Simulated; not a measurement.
# Tm3Ru: what a guessed cell relaxes into, part 3 of 4

The task: take a trial cell of Tm3Ru to zero force and stress.

DFT PBE, scalar-relativistic, plane waves, PAW; 4f electrons in the core of a trivalent norm-conserving potential. The steps go on from the part before.

### 5 Relaxation on the finer mesh

The end of the coarse run is made exact in the group found at a tolerance of 0.06 Å and reduced to its primitive cell.

Input file input.yaml:

```yaml
crystal:
  lattice:
    - [5.7101826823, 0.0, 0.0]
    - [0.0, 5.7101826823, 0.0]
    - [0.0, 0.0, 5.7101826823]
  atoms:
    - { symbol: Tm, position: [0.25, 0.0, 0.5] }
    - { symbol: Tm, position: [0.5, 0.75, 0.0] }
    - { symbol: Tm, position: [0.75, 0.0, 0.5] }
    - { symbol: Tm, position: [0.5, 0.25, 0.0] }
    - { symbol: Tm, position: [0.0, 0.5, 0.75] }
    - { symbol: Tm, position: [0.0, 0.5, 0.25] }
    - { symbol: Ru, position: [0.0, 0.0, 0.0] }
    - { symbol: Ru, position: [0.5, 0.5, 0.5] }
basis:
  ecutwfc: 690
kpoints:
  mp_grid: { grid: [8, 8, 8] }
hamiltonian:
  xc: pbe
  pseudopotentials:
    kind: paw
    paw: { Tm: "pseudopotentials/pbe/nc/lanthanide_3plus/Tm.nc.paw" }
scf:
  occupations: { method: gaussian, width: 0.1 }
output:
  forces: true
  stress: true
  eigenvalues: true
  write_density: true
  write_potential: true
  elf: true
  volumetric_format: npy
relax:
  adjacent_minimum: "off"
  f_tol: 0.01
  max_steps: 80
  cell: { stress_tol: 0.05 }
```

Run with:

```bash
dft run input.yaml --threads 1 --pin off --max-ram 2560MiB --backend cpu --events-out ev --progress --plain --runs-dir out
```

Standard output:

```text
Warning: RAYON_NUM_THREADS=1 ignored (pool sized by the plan → 1); use --threads N
Tm: read from a norm-conserving record beside PAW files; such a site has no one-centre terms, and under a hybrid no exact exchange with its core (scaled_semilocal), whatever hamiltonian.pseudopotentials.frozen_core_exchange says
[... 9 set-up lines as earlier in the session ...]
Crystal: 8 atoms, lattice volume = 186.187 Å³
Basis set: ecut = 690 eV, 7689 PW (Γ), exchange–correlation on 100×100×100 points (8 copies of the dense FFT grid, shifted against one another)
Bands: 59, of which v1, the nominal top of the filled ones, is band 49 counted from 1 (48 counted from 0)
[... 1 set-up line as earlier in the session ...]
Space group: Pm-3n (ITA 223), of the structure as read, at distance tolerance 5.7e-5 Å
k-points: 35 of 512
[... 7 set-up lines as earlier in the session ...]
SCF iter   1: F=—  HF=-19271.382096 eV  |F-HF|=—  |Δ(HF+E_count)|=         —  Δρ=2.66e-1  dr2=3.20e2  ethr=3.10e-3  ⟨swp⟩=6.1  Hψ=7211  notcnv=0
preconditioner: auto → Kerker (q_TF=auto, 2.452 Å⁻¹)  [metal: Δε(μ)=0.016 eV  Ē_g=2.930 eV  σ=0.100 eV  W_gap=0.09  n_scr=32 (ndim 8)  ℏωp=15.9 eV  f_vac=0.000  D(μ)=13.00/eV (n_scr^D=146)]
SCF iter   2: F=—  HF=-19244.015188 eV  |F-HF|=—  |Δ(HF+E_count)|=    2.74e1  Δρ=4.62e-2  dr2=8.59e0  ethr=3.10e-3  ⟨swp⟩=4.4  Hψ=5730  notcnv=0  defer=96
SCF iter   3: F=—  HF=-19243.562281 eV  |F-HF|=—  |Δ(HF+E_count)|=   4.53e-1  Δρ=1.49e-2  dr2=6.23e-1  ethr=3.10e-3  ⟨swp⟩=2.8  Hψ=3090  notcnv=0  defer=85
SCF iter   4: F=—  HF=-19243.593891 eV  |F-HF|=—  |Δ(HF+E_count)|=   3.16e-2  Δρ=6.98e-3  dr2=2.37e-1  ethr=6.35e-4  ⟨swp⟩=2.8  Hψ=2899  notcnv=0  defer=84
SCF iter   5: F=—  HF=-19243.579894 eV  |F-HF|=—  |Δ(HF+E_count)|=   1.40e-2  Δρ=3.19e-3  dr2=5.89e-2  ethr=2.42e-4  ⟨swp⟩=1.2  Hψ=2064  notcnv=0  defer=80
SCF iter   6: F=—  HF=-19243.573983 eV  |F-HF|=—  |Δ(HF+E_count)|=   5.91e-3  Δρ=4.94e-4  dr2=7.84e-4  ethr=6.01e-5  ⟨swp⟩=2.0  Hψ=2213  notcnv=0  defer=80
SCF iter   7: F=—  HF=-19243.573855 eV  |F-HF|=—  |Δ(HF+E_count)|=   1.28e-4  Δρ=1.75e-4  dr2=1.70e-4  ethr=8.00e-7  ⟨swp⟩=2.1  Hψ=3768  notcnv=0  defer=77
SCF iter   8: F=—  HF=-19243.573825 eV  |F-HF|=—  |Δ(HF+E_count)|=   2.95e-5  Δρ=5.37e-5  dr2=1.48e-5  ethr=1.73e-7  ⟨swp⟩=2.0  Hψ=2460  notcnv=0  defer=77
SCF iter   9: F=—  HF=-19243.573107 eV  |F-HF|=—  |Δ(HF+E_count)|=   7.18e-4  Δρ=1.87e-5  dr2=6.14e-7  ethr=1.51e-8  ⟨swp⟩=2.0  Hψ=2602  notcnv=0  defer=77
SCF iter  10: F=—  HF=-19243.573107 eV  |F-HF|=—  |Δ(HF+E_count)|=   1.26e-7  Δρ=8.21e-6  dr2=2.82e-7  ethr=1.02e-10  ⟨swp⟩=17.2  Hψ=16995  notcnv=0
SCF iter  11: F=-19243.573107 eV  HF=-19243.573107 eV  |F-HF|=2.84e-8  |Δ(HF+E_count)|=   1.79e-8  Δρ=2.97e-6  dr2=3.05e-8  ethr=1.02e-10  ⟨swp⟩=6.9  Hψ=13263  notcnv=0
SCF 1 converged in 11 iterations: F = -19243.573107 eV  dr2 = 3.05e-8
relax step   1: F+E_penalty+E_count = -19243.57310691 eV  Δ(F+E_penalty+E_count) = +0.000e0 eV  max|allowed force component| = 4.120e-18 eV/Å  Δτ_max = 0.0000 Å  P = +0.135 GPa  Ω = 186.187 Å³  (11 SCF iters, dr2 threshold 1.00e-7 eV, accepted)
Crystal: 8 atoms, lattice volume = 186.857 Å³
[... 2 set-up lines as earlier in the session ...]
iter 1 solved again at ethr=6.40e-6 eV; its pass at ethr=3.10e-3 eV (dr2=6.27e-3 eV) is discarded
SCF iter   1: F=—  HF=-19243.573001 eV  |F-HF|=—  |Δ(HF+E_count)|=         —  Δρ=1.20e-3  dr2=6.49e-3  ethr=6.40e-6  ⟨swp⟩=1.3  Hψ=7429  notcnv=0
preconditioner: auto → Kerker (q_TF=auto, 2.450 Å⁻¹)  [metal: Δε(μ)=0.005 eV  Ē_g=2.753 eV  σ=0.100 eV  W_gap=0.03  n_scr=32 (ndim 8)  ℏωp=15.8 eV  f_vac=0.000  D(μ)=15.05/eV (n_scr^D=178)]
SCF iter   2: F=—  HF=-19243.572557 eV  |F-HF|=—  |Δ(HF+E_count)|=   4.44e-4  Δρ=3.18e-4  dr2=4.78e-4  ethr=6.40e-6  ⟨swp⟩=1.9  Hψ=2135  notcnv=0
SCF iter   3: F=—  HF=-19243.572531 eV  |F-HF|=—  |Δ(HF+E_count)|=   2.58e-5  Δρ=6.79e-5  dr2=4.74e-6  ethr=4.87e-7  ⟨swp⟩=2.0  Hψ=2293  notcnv=0
SCF iter   4: F=—  HF=-19243.571807 eV  |F-HF|=—  |Δ(HF+E_count)|=   7.24e-4  Δρ=1.54e-5  dr2=5.86e-7  ethr=4.84e-9  ⟨swp⟩=2.0  Hψ=3796  notcnv=0
SCF iter   5: F=—  HF=-19243.571807 eV  |F-HF|=—  |Δ(HF+E_count)|=   6.73e-9  Δρ=4.14e-6  dr2=6.14e-8  ethr=5.98e-10  ⟨swp⟩=2.0  Hψ=2487  notcnv=0
SCF iter   6: F=-19243.571807 eV  HF=-19243.571807 eV  |F-HF|=1.14e-9  |Δ(HF+E_count)|=   2.22e-9  Δρ=7.73e-7  dr2=1.73e-9  ethr=4.65e-11  ⟨swp⟩=7.7  Hψ=11755  notcnv=0
SCF 2 converged in 6 iterations: F = -19243.571807 eV  dr2 = 1.73e-9
relax step   2: F+E_penalty+E_count = -19243.57180683 eV  Δ(F+E_penalty+E_count) = +1.300e-3 eV  max|allowed force component| = 7.083e-18 eV/Å  Δτ_max = 0.0000 Å  P = -0.109 GPa  Ω = 186.857 Å³  energy of the carried Pulay correction = -1.354e-3 eV  (6 SCF iters, dr2 threshold 4.56e-8 eV, accepted)
Crystal: 8 atoms, lattice volume = 186.558 Å³
iter 1 solved again at ethr=1.30e-6 eV; its pass at ethr=3.10e-3 eV (dr2=1.27e-3 eV) is discarded
SCF iter   1: F=—  HF=-19243.573325 eV  |F-HF|=—  |Δ(HF+E_count)|=         —  Δρ=5.38e-4  dr2=1.30e-3  ethr=1.30e-6  ⟨swp⟩=1.1  Hψ=7155  notcnv=0
preconditioner: auto → Kerker (q_TF=auto, 2.451 Å⁻¹)  [metal: Δε(μ)=0.007 eV  Ē_g=2.749 eV  σ=0.100 eV  W_gap=0.04  n_scr=32 (ndim 8)  ℏωp=15.9 eV  f_vac=0.000  D(μ)=15.19/eV (n_scr^D=178)]
SCF iter   2: F=—  HF=-19243.573231 eV  |F-HF|=—  |Δ(HF+E_count)|=   9.42e-5  Δρ=1.49e-4  dr2=1.04e-4  ethr=1.30e-6  ⟨swp⟩=1.8  Hψ=2122  notcnv=0
SCF iter   3: F=—  HF=-19243.573245 eV  |F-HF|=—  |Δ(HF+E_count)|=   1.39e-5  Δρ=3.29e-5  dr2=9.84e-7  ethr=1.06e-7  ⟨swp⟩=2.0  Hψ=2334  notcnv=0
SCF iter   4: F=—  HF=-19243.572514 eV  |F-HF|=—  |Δ(HF+E_count)|=   7.31e-4  Δρ=1.30e-5  dr2=5.19e-7  ethr=1.00e-9  ⟨swp⟩=2.1  Hψ=3801  notcnv=0
iter 5 did not close the SCF: its close was put off for the readings that it lacked (scf_convergence_deferred on its scf_iter line)
SCF iter   5: F=-19243.572514 eV  HF=-19243.572514 eV  |F-HF|=2.95e-10  |Δ(HF+E_count)|=   3.39e-8  Δρ=1.84e-6  dr2=4.89e-9  ethr=5.30e-10  ⟨swp⟩=2.0  Hψ=2389  notcnv=0
SCF iter   6: F=-19243.572514 eV  HF=-19243.572514 eV  |F-HF|=1.38e-10  |Δ(HF+E_count)|=   1.08e-9  Δρ=2.90e-7  dr2=2.70e-10  ethr=4.99e-12  ⟨swp⟩=5.7  Hψ=11940  notcnv=0
SCF 3 converged in 6 iterations: F = -19243.572514 eV  dr2 = 2.70e-10
relax step   3: F+E_penalty+E_count = -19243.57251390 eV  Δ(F+E_penalty+E_count) = -7.071e-4 eV  max|allowed force component| = 1.110e-17 eV/Å  Δτ_max = 0.0000 Å  P = -0.000 GPa  Ω = 186.558 Å³  energy of the carried Pulay correction = -7.488e-4 eV  (6 SCF iters, dr2 threshold 2.96e-8 eV, accepted)
[... 1 set-up line as earlier in the session ...]
iter 1 solved again at ethr=4.52e-7 eV; its pass at ethr=3.10e-3 eV (dr2=4.43e-4 eV) is discarded
SCF iter   1: F=—  HF=-19243.573929 eV  |F-HF|=—  |Δ(HF+E_count)|=         —  Δρ=7.81e-6  dr2=9.05e-9  ethr=4.52e-7  ⟨swp⟩=3.1  Hψ=12010  notcnv=0
eigensolver tolerance schedule: the retry pair's looser diagonalisation over-reported the residual by 48894.52 of it (diagonalisation noise at an unbounded share of the residual, at the tolerance the schedule requests for it); recorded, not acted on — ethr = c·dr2/N_el stays at c = 1.0e-1
preconditioner: auto → Kerker (q_TF=auto, 2.451 Å⁻¹)  [metal: Δε(μ)=0.008 eV  Ē_g=2.752 eV  σ=0.100 eV  W_gap=0.05  n_scr=32 (ndim 8)  ℏωp=15.9 eV  f_vac=0.000  D(μ)=15.14/eV (n_scr^D=178)]
SCF iter   2: F=—  HF=-19243.573200 eV  |F-HF|=—  |Δ(HF+E_count)|=   7.28e-4  Δρ=5.16e-6  dr2=3.99e-9  ethr=9.24e-12  ⟨swp⟩=4.0  Hψ=6742  notcnv=0
SCF iter   3: F=—  HF=-19243.573201 eV  |F-HF|=—  |Δ(HF+E_count)|=   8.58e-9  Δρ=2.04e-6  dr2=6.27e-10  ethr=4.07e-12  ⟨swp⟩=2.0  Hψ=3731  notcnv=0
iter 4 did not close the SCF: its close was put off for the readings that it lacked (scf_convergence_deferred on its scf_iter line)
SCF iter   4: F=-19243.573201 eV  HF=-19243.573201 eV  |F-HF|=2.91e-11  |Δ(HF+E_count)|=   1.70e-9  Δρ=1.21e-7  dr2=3.76e-11  ethr=1.00e-12  ⟨swp⟩=2.3  Hψ=3442  notcnv=0
iter 5 did not close the SCF: its close was put off for the readings that it lacked (scf_convergence_deferred on its scf_iter line)
SCF iter   5: F=-19243.573201 eV  HF=-19243.573201 eV  |F-HF|=3.64e-12  |Δ(HF+E_count)|=    0.00e0  Δρ=4.20e-8  dr2=1.92e-12  ethr=1.00e-12  ⟨swp⟩=1.0  Hψ=2065  notcnv=0
iter 6 did not close the SCF: its close was put off for the readings that it lacked (scf_convergence_deferred on its scf_iter line)
SCF iter   6: F=-19243.573201 eV  HF=-19243.573201 eV  |F-HF|=3.64e-12  |Δ(HF+E_count)|=    0.00e0  Δρ=2.34e-8  dr2=1.19e-12  ethr=1.00e-12  ⟨swp⟩=1.0  Hψ=2065  notcnv=0
iter 7 did not close the SCF: its close was put off for the readings that it lacked (scf_convergence_deferred on its scf_iter line)
SCF iter   7: F=-19243.573201 eV  HF=-19243.573201 eV  |F-HF|=3.64e-12  |Δ(HF+E_count)|=  7.28e-12  Δρ=4.23e-9  dr2=8.51e-15  ethr=1.00e-12  ⟨swp⟩=1.0  Hψ=2065  notcnv=0
SCF iter   8: F=-19243.573201 eV  HF=-19243.573201 eV  |F-HF|=0.00e0  |Δ(HF+E_count)|=  3.64e-12  Δρ=1.94e-9  dr2=6.74e-15  ethr=1.00e-12  ⟨swp⟩=2.9  Hψ=7242  notcnv=0
SCF 4 converged in 8 iterations: F = -19243.573201 eV  dr2 = 6.74e-15
relax step   4: F+E_penalty+E_count = -19243.57320051 eV  Δ(F+E_penalty+E_count) = -6.866e-4 eV  max|allowed force component| = 1.012e-17 eV/Å  Δτ_max = 0.0000 Å  P = +0.006 GPa  Ω = 186.558 Å³  stress off target by 6.18e-3 GPa  SCF on the basis re-selected at this cell (its energy is not comparable with the rows above)  (8 SCF iters)
basis re-selected at this cell: Δ(F+E_penalty+E_count) = -6.866e-4 eV, ΔP = +0.006 GPa vs the last step (what re-selecting the basis moved, of the pressure what is left beyond the Pulay correction that the steps carried, after the strain that the cell walked since its last selection, with what the two solves' SCF thresholds leave and, on support functions, any second-order correction that the steps lacked; it is no measure of the basis error at this ecutwfc). This SCF's stress stands 6.18e-3 GPa from its target on what of the cell is left free (relax.cell.stress_tol is 5.00e-2 GPa) and its largest allowed force component is 1.01e-17 eV/Å (relax.f_tol is 1.00e-2 eV/Å): within both
SCF converged after 8 iterations
Free energy (F): -19243.573201 eV
Harris-Foulkes:  -19243.573201 eV  (|F-HF|=0.00e0)
Internal energy: -19243.497515 eV  (E = F + TS)
E sigma→0 (E₀):  -19243.535358 eV
Entropy (-TS):   -0.075686 eV (-9.461 meV/atom)
Fermi energy:    13.193322 eV
--- Per-component energies (eV) ---
  E_band       = -1081.363160
  E_kinetic    = 2913.513892
  E_local      = -6962.998788  (includes V_loc(G=0)·N_el)
  E_nonlocal   = 582.088977
  E_hartree    = 2288.958089
  E_xc         = -2285.692368
  E_vxc        = -1745.956419  (∫ρ·V_xc dr)
  E_paw        = -6922.848871  (= ΣΔE_a)
  E_vpaw       = -445.927081  (= ΣTr[D̂ρ^β])
  E_aug_tail   = 0.000084  (compensation charges beyond the density's cutoff)
  E_ewald      = -8856.518530
  E_smearing   = -0.075686  (= −TS)
  E_closure    = -0.000000  (closes the sum)
  Σ components = -19243.573201   (vs F -19243.573201, Δ=0.00e0)
--- Forces (eV/Å), atoms counted from 1 ---
  atom   1  Tm    -0.00000000    -0.00000000     0.00000000
  atom   2  Tm     0.00000000     0.00000000     0.00000000
  atom   3  Tm     0.00000000     0.00000000    -0.00000000
  atom   4  Tm     0.00000000    -0.00000000    -0.00000000
  atom   5  Tm     0.00000000     0.00000000    -0.00000000
  atom   6  Tm    -0.00000000    -0.00000000     0.00000000
  atom   7  Ru    -0.00000000    -0.00000000     0.00000000
  atom   8  Ru    -0.00000000     0.00000000    -0.00000000
  max |Σ_I F_I| component: 2.60e-18 eV/Å
--- Stress (GPa, compression-positive) ---
        0.006179       0.000000       0.000000
        0.000000       0.006179      -0.000000
        0.000000      -0.000000       0.006179
  P = ⅓ Tr σ = 0.0062 GPa (0.062 kbar)
--- Band table (eV; the first three rows and the last of 35) ---
  k-point 0: bands = ["-58.5328", "-58.5328", "-39.0698", "-39.0325", "-39.0325", "-38.8967", "-38.8967", "-38.8967", "-28.5246", "-28.5246", "-28.5246", "-28.5243", "-28.5243", "-28.5243", "-12.9219", "-12.9219", "-12.7680", "-12.0615", "-12.0615", "-12.0615", "-11.7104", "-11.7104", "-11.7104", "-11.6886", "-11.6886", "-11.6886", "-11.6006", "-11.6006", "-11.6006", "-11.1969", "-11.1969", "-11.1969", "7.2140", "10.3245", "10.3245", "10.9648", "11.5757", "11.5757", "11.5757", "11.8553", "11.8553", "11.8553", "11.9694", "11.9694", "12.3435", "12.3435", "12.3435", "12.9018", "12.9592", "12.9592", "12.9592", "12.9751", "12.9751", "12.9751", "13.6454", "13.6454", "13.7272", "15.1474", "15.1474"]
  k-point 1: bands = ["-58.5328", "-58.5328", "-39.0671", "-39.0336", "-39.0287", "-38.9023", "-38.8967", "-38.8967", "-28.5246", "-28.5246", "-28.5246", "-28.5243", "-28.5243", "-28.5243", "-12.9192", "-12.8913", "-12.7477", "-12.0598", "-12.0598", "-12.0460", "-11.7325", "-11.7325", "-11.7063", "-11.7027", "-11.6629", "-11.6629", "-11.6056", "-11.6056", "-11.6049", "-11.2685", "-11.1971", "-11.1971", "7.3265", "10.2460", "10.4225", "10.7774", "11.4305", "11.4305", "11.5884", "11.8551", "11.9158", "12.0337", "12.0337", "12.1244", "12.2151", "12.2151", "12.2654", "12.6752", "12.9253", "12.9640", "12.9640", "13.1694", "13.1694", "13.1769", "13.6830", "13.7663", "13.8721", "15.1149", "15.2205"]
  k-point 2: bands = ["-58.5328", "-58.5328", "-39.0609", "-39.0366", "-39.0164", "-38.9183", "-38.8967", "-38.8967", "-28.5246", "-28.5246", "-28.5244", "-28.5244", "-28.5244", "-28.5241", "-12.9113", "-12.8623", "-12.6274", "-12.0559", "-12.0559", "-12.0031", "-11.7534", "-11.7534", "-11.7431", "-11.6945", "-11.6349", "-11.6349", "-11.6169", "-11.6159", "-11.6159", "-11.4679", "-11.1978", "-11.1978", "7.6515", "9.9794", "10.4857", "10.6382", "11.2451", "11.2451", "11.5770", "11.6274", "11.8658", "12.0052", "12.0052", "12.1008", "12.3415", "12.3415", "12.4531", "12.5643", "12.9662", "12.9662", "13.0031", "13.3421", "13.5408", "13.5408", "13.7389", "14.0369", "14.2253", "15.0674", "15.3853"]
  k-point 34: bands = ["-58.5328", "-58.5328", "-38.9715", "-38.9715", "-38.9715", "-38.9715", "-38.9715", "-38.9715", "-28.5241", "-28.5241", "-28.5241", "-28.5241", "-28.5241", "-28.5241", "-12.1194", "-12.1194", "-12.1194", "-12.1194", "-12.1194", "-12.1194", "-11.9875", "-11.9875", "-11.7328", "-11.7328", "-11.7328", "-11.7328", "-11.7328", "-11.7328", "-11.6577", "-11.6577", "-11.6577", "-11.6577", "10.5870", "10.5870", "10.5870", "10.5870", "10.5870", "10.5870", "11.0189", "11.0189", "11.6358", "11.6358", "11.6358", "11.6358", "12.8272", "12.8272", "12.8272", "12.8272", "12.8272", "12.8272", "13.9431", "13.9431", "13.9431", "13.9431", "13.9431", "13.9431", "16.0438", "16.0438", "16.0438"]
--- Relaxed structure (3 steps of the walk, 3 accepted, 1 SCFs on fresh bases) ---
  F+E_penalty+E_count = -19243.57320051 eV   max|allowed force component| = 1.012e-17 eV/Å   (the final SCF, on the basis selected at the relaxed cell)
  cell:  # Å, volume = 186.5577 Å³
    - [5.713966793860406, 2.4158759898099653e-34, -3.209883240645393e-35]
    - [5.018577215110619e-35, 5.713966793860406, -3.611118645726068e-35]
    - [3.209883240645393e-35, -3.611118645726068e-35, 5.713966793860406]
  atoms:
    - { symbol: Tm, position: [0.25, -1.776428732505981e-35, 0.5] }
    - { symbol: Tm, position: [0.5, 0.7499999999999999, 2.2836661085367388e-36] }
    - { symbol: Tm, position: [0.7499999999999999, 2.7887076517708238e-36, 0.5] }
    - { symbol: Tm, position: [0.5, 0.25, -3.337665850938308e-36] }
    - { symbol: Tm, position: [1.0717036443247224e-35, 0.5, 0.7499999999999999] }
    - { symbol: Tm, position: [7.906370463509702e-36, 0.5, 0.25] }
    - { symbol: Ru, position: [1.4067053853666802e-36, -7.399956524777695e-36, 8.783331186679758e-37] }
    - { symbol: Ru, position: [0.5, 0.5, 0.5] }
```

Wall time 3.8 min (1 thread of Arm Neoverse V1, shared host); peak memory 0.84 GiB.

Step by step:

| step | E - E(step 1) (eV/cell) | largest force component (eV/Å) | pressure (GPa) | volume (Å³) |
| --- | --- | --- | --- | --- |
| 1 | 0.0000 | 0.0000 | 0.14 | 186.19 |
| 2 | 0.0013 | 0.0000 | -0.11 | 186.86 |
| 3 | 0.0006 | 0.0000 | 0.00 | 186.56 |
| 4 | -0.0001 | 0.0000 | 0.01 | 186.56 |

Step 1 is the start. Step 4 repeats the geometry before it on a plane-wave basis chosen anew for that cell, so its energy need not be comparable with the rows above.

|  | before | after | change |
| --- | --- | --- | --- |
| a (Å) | 5.710 | 5.714 | +0.1 % |
| b (Å) | 5.710 | 5.714 | +0.1 % |
| c (Å) | 5.710 | 5.714 | +0.1 % |
| volume (Å³/atom) | 23.27 | 23.32 | +0.2 % |
| shortest distance (Å) | 2.855 | 2.857 | +0.1 % |
| space group (0.01 Å) | Pm-3n | Pm-3n | same |

The run keeps the 48 symmetry operations of the start, so it could not have lowered the symmetry.

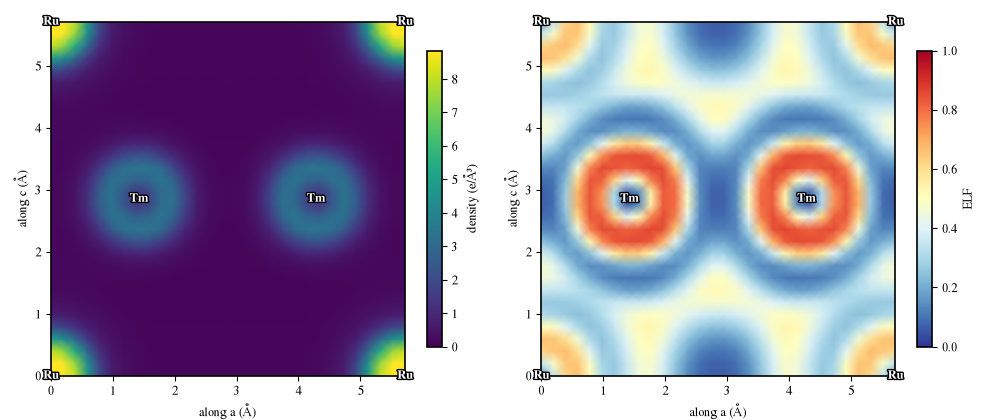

Density (left) and ELF (right) in a lattice plane of the grid's cell (edges 5.71 and 5.71 Å, at 0.000 of the third edge), which holds Tm and Ru. Only atoms in the plane are labelled; the density scale stops at 8.85 e/Å³. Both are smooth fields of the valence electrons: close to the nuclei they are not physical.

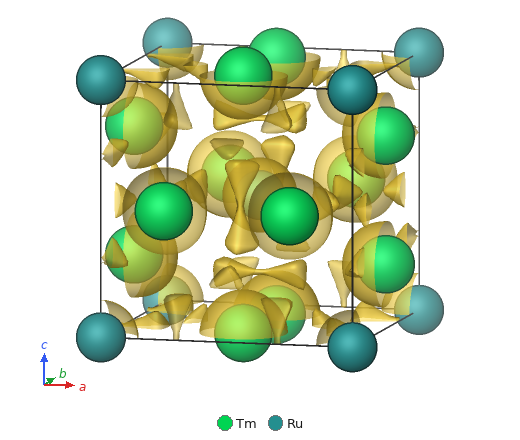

Surface of ELF = 0.47, drawn in one cell.

The highest ELF values outside the cores: 0.53 between the atoms, 1.9 Å from Ru.

### 6 A further run, with the input changed

Edit input.yaml of step 5 so:

```diff
@@ -2,5 +2,5 @@
   lattice:
-    - [5.7101826823, 0.0, 0.0]
-    - [0.0, 5.7101826823, 0.0]
-    - [0.0, 0.0, 5.7101826823]
+    - [5.7139667939, 0.0, 0.0]
+    - [0.0, 5.7139667939, 0.0]
+    - [0.0, 0.0, 5.7139667939]
   atoms:
@@ -25,14 +25,7 @@
   occupations: { method: gaussian, width: 0.1 }
+  convergence: { dr2_threshold: 1.0e-16 }
+  max_iter: 100
 output:
   forces: true
+  eigenvalues: true
   stress: true
-  eigenvalues: true
-  write_density: true
-  write_potential: true
-  elf: true
-  volumetric_format: npy
-relax:
-  adjacent_minimum: "off"
-  f_tol: 0.01
-  max_steps: 80
-  cell: { stress_tol: 0.05 }
```

Run with:

```bash
dft run input.yaml --threads 1 --pin off --max-ram 2560MiB --backend cpu --events-out ev --progress --plain --runs-dir out
```

Standard output (excerpt; [...] marks lines left out):

```text
Warning: RAYON_NUM_THREADS=1 ignored (pool sized by the plan → 1); use --threads N
Tm: read from a norm-conserving record beside PAW files; such a site has no one-centre terms, and under a hybrid no exact exchange with its core (scaled_semilocal), whatever hamiltonian.pseudopotentials.frozen_core_exchange says
[...]
[... 2 set-up lines as earlier in the session ...]
[...]
  atom   5  Tm    -0.00000000    -0.00000000     0.00000000
  atom   6  Tm    -0.00000000     0.00000000     0.00000000
  atom   7  Ru     0.00000000    -0.00000000     0.00000000
  atom   8  Ru     0.00000000    -0.00000000     0.00000000
[...]
--- Stress (GPa, compression-positive) ---
        0.006179       0.000000       0.000000
        0.000000       0.006179       0.000000
        0.000000       0.000000       0.006179
  P = ⅓ Tr σ = 0.0062 GPa (0.062 kbar)
--- Band table (eV; the first three rows and the last of 35) ---
[...]
```

It took 79 s on 1 thread of Arm Neoverse V1, shared host; peak memory 0.79 GiB.

### 7 Checking the result

The run converged and reported no error, with warnings (mixed paw set). That alone doesn't make the input a sound one.

The suspect setting: scf.convergence.dr2_threshold is 1.0e-16. The risk: threshold needlessly tight. Here it did no harm, as the sound run's energy shows (within 1 meV an atom).

To undo it: delete scf.convergence.dr2_threshold (the default then holds).

```csv
run,ending,energy change,pressure (GPa),gap (eV),force (eV/Å),cycles,time
step 5,converged,0,0.0,0.00,0.00,-,3.8 min
altered,converged,0.0 meV/atom,0.0,0.00,0.00,18,79 s
```

Same state: the changed convergence setting leaves the energy within 0.5 meV/atom.

(Continued in part 4 of 4.)
